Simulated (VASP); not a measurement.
# Vacuum and the quasiparticle gap of a sheet of SnS2

Wanted: the quasiparticle gap of a sheet of SnS2, and how far the repeats disturb it.

Program: VASP 6.6.1. Level of theory: PBE; plane waves and PAW (Sn_d, S), in the first sound run; inputs show where later runs differ. Results are calculated unless marked as measured.

**1. The starting structure**

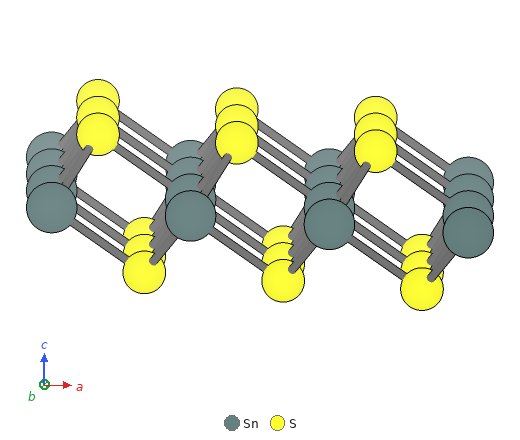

Start, viewed nearly edge on; tin teal, sulfur yellow. 3×3×1 cells are drawn. Some periodic images of atoms are drawn too.

The cell holds 3 atoms: 1 Sn and 2 S. Cell: a = 3.623 Å, b = 3.623 Å, c = 11.000 Å, α = 90.0°, β = 90.0°, γ = 120.0°. Vacuum lies along c.

Coordinates:

```xyz
3
Lattice="3.6226 0.0000 0.0000 -1.8113 3.1372 0.0000 0.0000 0.0000 11.0000" Properties=species:S:1:pos:R:3
Sn    0.0000    0.0000    5.5000
S     0.0000    2.0915    6.9720
S     1.8113    1.0457    4.0280
```

**2. Relaxation**

The atoms are relaxed first inside the given cell, which is kept (ISIF = 2), since band edges depend on the positions.

Input file INCAR:

```
SYSTEM = SnS2
PREC = Accurate
ENCUT = 400
EDIFF = 1E-06
NELM = 100
ISMEAR = 0
SIGMA = 0.05
LREAL = .FALSE.
ALGO = Normal
GGA = PE
NBANDS = 19
LWAVE = .FALSE.
LCHARG = .FALSE.
KPAR = 4
IBRION = 2
NSW = 60
ISIF = 2
EDIFFG = -0.01
```

Input file POSCAR:

```
SnS2
1.0
    3.6225534800      0.0000000000      0.0000000000
   -1.8112767400      3.1372233402      0.0000000000
    0.0000000000      0.0000000000     11.0000000000
Sn S
1 2
Direct
    0.0000000000      0.0000000000      0.5000000000
    0.3333333333      0.6666666667      0.6338164761
    0.6666666667      0.3333333333      0.3661835239
```

Input file KPOINTS:

```
Automatic mesh
0
Gamma
7 7 1
0 0 0
```

PAW data sets: Sn_d and S (PBE family, release 64).

On the command line:

```
> mpirun -np 8 vasp_std
```

Output:

```text
[banner, memory and clock lines left out]
running    8 mpi-ranks, on    1 nodes
 distrk:  each k-point on    2 cores,    4 groups
 distr:  one band on    1 cores,    2 groups

 POSCAR found type information on POSCAR SnS
 POSCAR found :  2 types and       3 ions
|                                                                             |
|           W    W    AA    RRRRR   N    N  II  N    N   GGGG   !!!           |
|           W    W   A  A   R    R  NN   N  II  NN   N  G    G  !!!           |
|           W    W  A    A  R    R  N N  N  II  N N  N  G       !!!           |
|           W WW W  AAAAAA  RRRRR   N  N N  II  N  N N  G  GGG   !            |
|           WW  WW  A    A  R   R   N   NN  II  N   NN  G    G                |
|           W    W  A    A  R    R  N    N  II  N    N   GGGG   !!!           |
|                                                                             |
|     For optimal performance we recommend to set                             |
|       NCORE = 2 up to number-of-cores-per-socket                            |
|     NCORE specifies how many cores store one orbital (NPAR=cpu/NCORE).      |
|     This setting can greatly improve the performance of VASP for DFT.       |
|     The default, NCORE=1 might be grossly inefficient on modern             |
|     multi-core architectures or massively parallel machines. Do your        |
|     Unfortunately you need to use the default for GW and RPA                |
|     calculations (for HF NCORE is supported but not extensively tested      |
|     yet).                                                                   |
|                                                                             |

 LDA part: xc-table for (Slater+PW92), standard interpolation
|                                                                             |
|           W    W    AA    RRRRR   N    N  II  N    N   GGGG   !!!           |
|           W    W   A  A   R    R  NN   N  II  NN   N  G    G  !!!           |
|           W    W  A    A  R    R  N N  N  II  N N  N  G       !!!           |
|           W WW W  AAAAAA  RRRRR   N  N N  II  N  N N  G  GGG   !            |
|           WW  WW  A    A  R   R   N   NN  II  N   NN  G    G                |
|           W    W  A    A  R    R  N    N  II  N    N   GGGG   !!!           |
|                                                                             |
|     The number of bands has been changed from the values supplied in        |
|     The orbitals not found in the WAVECAR file will be initialized with     |
|     random numbers, which is usually adequate. For correlated               |
|     calculations, however, you should redo the groundstate calculation.     |
|     I found NBANDS = 19. Now, NBANDS = 20.                                  |
|                                                                             |

 POSCAR, INCAR and KPOINTS ok, starting setup
 FFT: planning ... GRIDC
 FFT: planning ... GRID_SOFT
 FFT: planning ... GRID
 WAVECAR not read
 entering main loop
       N       E                     dE             d eps       ncg     rms          rms(c)
DAV:   1     0.194457034925E+03    0.19446E+03   -0.10881E+04   328   0.110E+03
DAV:   2     0.107056968072E+02   -0.18375E+03   -0.17726E+03   380   0.294E+02
DAV:   3    -0.129165111651E+02   -0.23622E+02   -0.23501E+02   400   0.110E+02
DAV:   4    -0.136719702625E+02   -0.75546E+00   -0.75465E+00   412   0.224E+01
DAV:   5    -0.136953043311E+02   -0.23334E-01   -0.23332E-01   432   0.379E+00    0.890E+00
DAV:   6    -0.131990542284E+02    0.49625E+00   -0.10092E+00   492   0.107E+01    0.635E+00
DAV:   7    -0.131745921164E+02    0.24462E-01   -0.42230E-01   420   0.418E+00    0.121E+00
DAV:   8    -0.131662038676E+02    0.83882E-02   -0.57418E-02   448   0.240E+00    0.664E-01
DAV:   9    -0.131665385594E+02   -0.33469E-03   -0.41917E-03   380   0.441E-01    0.154E-01
DAV:  10    -0.131665383500E+02    0.20936E-06   -0.46709E-04   432   0.191E-01    0.825E-02
DAV:  11    -0.131665853851E+02   -0.47035E-04   -0.11160E-04   368   0.644E-02    0.187E-02
DAV:  12    -0.131665996707E+02   -0.14286E-04   -0.85718E-06   380   0.193E-02    0.248E-02
DAV:  13    -0.131666413674E+02   -0.41697E-04   -0.34177E-05   340   0.305E-02    0.162E-02
DAV:  14    -0.131666560880E+02   -0.14721E-04   -0.32898E-06   332   0.132E-02    0.301E-03
DAV:  15    -0.131666701204E+02   -0.14032E-04   -0.46550E-06   308   0.916E-03    0.534E-03
DAV:  16    -0.131666700520E+02    0.68457E-07   -0.20987E-07   356   0.396E-03
   1 F= -.13166670E+02 E0= -.13166670E+02  d E =-.131667E+02
 curvature:   0.00 expect dE= 0.000E+00 dE for cont linesearch  0.000E+00
 trial: gam= 0.00000 g(F)=  0.133E-01 g(S)=  0.000E+00 ort = 0.000E+00 (trialstep = 0.100E+01)
 search vector abs. value=  0.133E-01
 bond charge predicted
       N       E                     dE             d eps       ncg     rms          rms(c)
DAV:   1    -0.131732575386E+02   -0.65874E-02   -0.66701E-01   320   0.327E+00    0.289E-01
DAV:   2    -0.131763660538E+02   -0.31085E-02   -0.35790E-02   384   0.975E-01    0.134E-01
DAV:   3    -0.131762988968E+02    0.67157E-04   -0.77299E-04   404   0.189E-01    0.112E-01
DAV:   4    -0.131762573771E+02    0.41520E-04   -0.18718E-04   416   0.736E-02    0.472E-02
DAV:   5    -0.131762570037E+02    0.37338E-06   -0.31225E-05   364   0.307E-02    0.206E-02
DAV:   6    -0.131762562680E+02    0.73574E-06   -0.11371E-06   348   0.763E-03
   2 F= -.13176256E+02 E0= -.13176256E+02  d E =-.958622E-02
 trial-energy change:   -0.009586  1 .order   -0.009616   -0.013328   -0.005904
 step:   1.8325(harm=  1.7953)  dis= 0.03286  next Energy=   -13.178697 (dE=-0.120E-01)
 bond charge predicted
       N       E                     dE             d eps       ncg     rms          rms(c)
DAV:   1    -0.131765902170E+02   -0.33321E-03   -0.46395E-01   320   0.272E+00    0.251E-01
DAV:   2    -0.131787286276E+02   -0.21384E-02   -0.24625E-02   388   0.808E-01    0.106E-01
DAV:   3    -0.131786811071E+02    0.47521E-04   -0.53655E-04   404   0.158E-01    0.865E-02
DAV:   4    -0.131786538844E+02    0.27223E-04   -0.13757E-04   396   0.628E-02    0.341E-02
DAV:   5    -0.131786528018E+02    0.10826E-05   -0.21263E-05   372   0.259E-02    0.184E-02
DAV:   6    -0.131786522014E+02    0.60041E-06   -0.71992E-07   304   0.611E-03
   3 F= -.13178652E+02 E0= -.13178652E+02  d E =-.119821E-01
 curvature:  -0.90 expect dE=-0.881E-06 dE for cont linesearch -0.881E-06
 trial: gam= 0.00000 g(F)=  0.983E-06 g(S)=  0.000E+00 ort =-0.114E-03 (trialstep = 0.117E+01)
 search vector abs. value=  0.983E-06
 reached required accuracy - stopping structural energy minimisation
```

Run time: 11 s. Hardware: 8 MPI ranks of AMD EPYC 7R43, shared host; peak memory 1.2 GiB.

Lines that name or quote the potential files are left out of all logs, and their timing lines are given in words.

From OUTCAR (step 2):

```text
ion  position               nearest neighbor table
   1  0.000  0.000  0.500-   2 2.56   3 2.56   2 2.56   3 2.56   3 2.56   2 2.56
   2  0.333  0.667  0.634-   1 2.56   1 2.56   1 2.56
   3  0.667  0.333  0.366-   1 2.56   1 2.56   1 2.56

  LATTYP: Found a hexagonal cell.
 ALAT       =     3.6225534800
 C/A-ratio  =     3.0365321204

 Subroutine GETGRP returns: Found 12 space group operations
 (whereof 12 operations were pure point group operations)

The static configuration has the point symmetry D_3d.

 Found      8 irreducible k-points:

   k-points           NKPTS =      8   k-points in BZ     NKDIM =      8   number of bands    NBANDS=     20

   dimension x,y,z NGX =    24 NGY =   24 NGZ =   72
   dimension x,y,z NGXF=    48 NGYF=   48 NGZF=  144

   ENCUT  =  400.0 eV  29.40 Ry    5.42 a.u.   5.91  5.91 17.94*2*pi/ulx,y,z

   NELECT =      26.0000    total number of electrons

 k-points in reciprocal lattice and weights: Automatic mesh
   0.00000000  0.00000000  0.00000000       0.020
   0.14285714  0.00000000  0.00000000       0.122
   0.28571429  0.00000000  0.00000000       0.122
   0.42857143  0.00000000  0.00000000       0.122
   0.14285714  0.14285714  0.00000000       0.122
   0.28571429  0.14285714  0.00000000       0.245
   0.42857143  0.14285714  0.00000000       0.122
   0.28571429  0.28571429  0.00000000       0.122

 average (electrostatic) potential at core
       1-106.9541       2 -90.8994       3 -90.8994

 E-fermi :  -0.2516

 k-point     1 :       0.0000    0.0000    0.0000
  band No.  band energies     occupation
    ...
      9      -1.6172      2.00000
     10      -0.9868      2.00000
     11      -0.9868      2.00000
     12      -0.6082      2.00000
     13      -0.6082      2.00000
     14       1.9769      0.00000
     15       3.4109      0.00000
     16       5.0024      0.00000
     17       5.0024      0.00000
     18       5.4550      0.00000
    ...

 k-point     2 :       0.1429    0.0000    0.0000
  band No.  band energies     occupation
    ...
      9      -2.3431      2.00000
     10      -1.5312      2.00000
     11      -1.5051      2.00000
     12      -1.4104      2.00000
     13      -0.5418      2.00000
     14       2.4788      0.00000
     15       4.1308      0.00000
     16       4.9019      0.00000
     17       5.4447      0.00000
     18       6.0304      0.00000
    ...

 k-point     3 :       0.2857    0.0000    0.0000
  band No.  band energies     occupation
    ...
      9      -3.9794      2.00000
     10      -2.5599      2.00000
     11      -2.2381      2.00000
     12      -1.2740      2.00000
     13      -0.6789      2.00000
     14       1.8255      0.00000
     15       4.3986      0.00000
     16       5.6424      0.00000
     17       5.9947      0.00000
     18       6.4119      0.00000
    ...

  Total        1.4077136      1.4077136     -0.0170173     -0.0000000      0.0000000      0.0000000
  in kB       18.0414717     18.0414717     -0.2180963     -0.0000000      0.0000000      0.0000000
  external PRESSURE =      11.9549490 kB  Pullay stress =       0.0000000 kB

  energy-cutoff  :      400.00
  volume of cell :      125.01
      direct lattice vectors                 reciprocal lattice vectors
     3.622553480  0.000000000  0.000000000     0.276048375  0.159376603  0.000000000
    -1.811276740  3.137223340  0.000000000     0.000000000  0.318753207  0.000000000
     0.000000000  0.000000000 11.000000000     0.000000000  0.000000000  0.090909091

 POSITION                                       TOTAL-FORCE (eV/Angst)
 -----------------------------------------------------------------------------------
      0.00000      0.00000      5.50000        -0.000000      0.000000      0.000000
     -0.00000      2.09148      7.00484        -0.000000     -0.000000     -0.003192
      1.81128      1.04574      3.99516         0.000000      0.000000      0.003192
 -----------------------------------------------------------------------------------
    total drift:                                0.000000     -0.000000      0.000000

  FREE ENERGIE OF THE ION-ELECTRON SYSTEM (eV)
  ---------------------------------------------------
  free  energy   TOTEN  =       -13.1786522014 eV

  energy  without entropy=      -13.1786522014  energy(sigma->0) =      -13.17865220

 reached required accuracy - stopping structural energy minimisation

[... 3 further parts left out ...]
```

CONTCAR:

```
SnS2
   1.00000000000000
     3.6225534800000001    0.0000000000000000    0.0000000000000000
    -1.8112767400000001    3.1372233401999998    0.0000000000000000
     0.0000000000000000    0.0000000000000000   11.0000000000000000
  Sn              S
     1     2
Direct
     0.0000000000000000    0.0000000000000000    0.5000000000000000
     0.3333333332999970    0.6666666667000030    0.6368034389865833
     0.6666666667000030    0.3333333332999970    0.3631965610134168
```

The run keeps the 12 symmetry operations of its start, so it cannot find a distortion of lower symmetry.

The steps of the relaxation:

| step | energy less that of the first step (eV) | largest force (eV/Å) |
| --- | --- | --- |
| 1 | 0.0000 | 0.3717 |
| 2 | -0.0096 | 0.1646 |
| 3 | -0.0120 | 0.0032 |

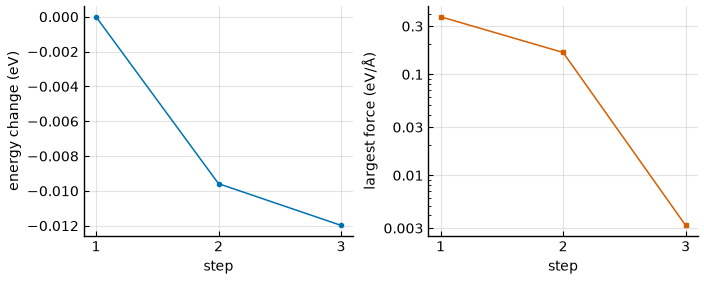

Energy and largest force along the relaxation.

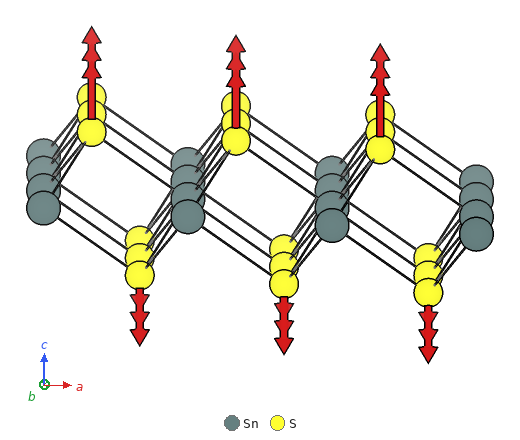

Displacements in the relaxation, exaggerated; the longest in the cell stands for 0.03 Å. 3×3×1 cells are drawn. Some periodic images of atoms are drawn too.

The atoms that moved most (Å):

| atom | dx | dy | dz | length |
| --- | --- | --- | --- | --- |
| S2 | 0.000 | 0.000 | 0.033 | 0.033 |
| S3 | 0.000 | 0.000 | -0.033 | 0.033 |

Final coordinates:

```xyz
3
Lattice="3.6226 0.0000 0.0000 -1.8113 3.1372 0.0000 0.0000 0.0000 11.0000" Properties=species:S:1:pos:R:3
Sn    0.0000    0.0000    5.5000
S     0.0000    2.0915    7.0048
S     1.8113    1.0457    3.9952
```

This step gave:

* free energy (TOTEN): -13.18 eV
* Fermi energy: -0.2516 eV

At PBE, with these data sets, the largest force is down to 0.0032 eV/Å. The lattice constant was typed and isn't relaxed: the sheet is compressed, by 2.0 N/m.

(Continued in part 2 of 5.)

[Lines on the potential files, build, host, timing and source positions are cut from VASP's logs without a mark.]

[Logs are printed without paths, hosts, clocks, repeated set-up lines and the standing remarks that a program may print on its own settings, such as how far it seeks lower states.]

[Hosts, paths, dates, database ids (printed as entryN), source tags and the programs' standing remarks are cut or masked in the printed files.]

[Pressures printed for these runs are not shown converged in the cutoff: they can be off by several GPa and have the wrong sign.]

[In band tables of VASP the shares of atoms and orbitals are scaled to a sum of 1 inside the atoms' spheres.]
